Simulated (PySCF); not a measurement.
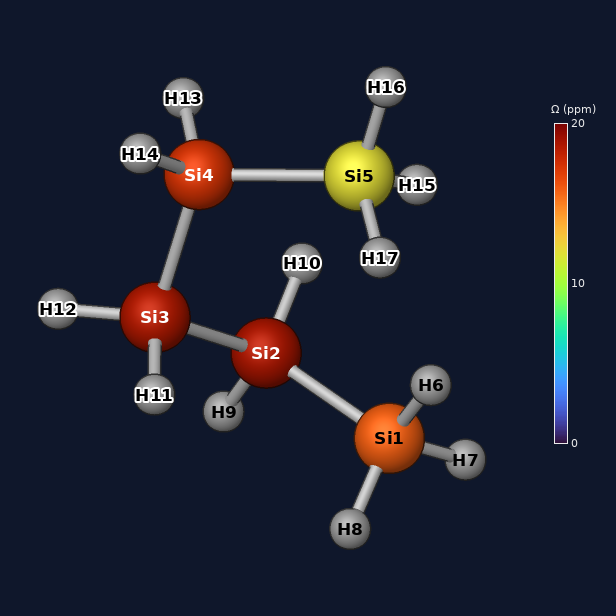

The Si atoms are coloured by the span of their shielding tensor. The computed structure is the end point of a PBE0-D3(BJ)/def2-SVP optimisation. No frequency run is at hand to confirm it as a minimum. Method: GIAO ωB97X-D/pcSseg-1 NMR shielding, non-relativistic, gas phase (PySCF 2.14.0). Principal shieldings σ11 ≤ σ22 ≤ σ33, span Ω = σ33 − σ11, skew κ = 3(σiso − σ22)/Ω.

Give the shielding tensors of the Si atoms.

```tsv
atom	σ11	σ22	σ33	σiso	Ω	κ
Si1	448.3	448.8	464.1	453.8	15.8	0.94
Si2	459.8	470.5	478.6	469.6	18.7	−0.14
Si3	458.1	467.5	476.7	467.4	18.6	−0.01
Si4	459.0	467.6	476.3	467.6	17.3	0.00
Si5	450.1	454.0	462.1	455.4	12.0	0.35
```

Shieldings and span in ppm.

Run time: the wB97X-D/pcSseg-1 NMR shielding run behind this (17 atoms in its input) needed 30 s of wall time on one thread of Arm Neoverse V1, with a peak memory of 0.89 GiB. The host was shared, so the time is rough.
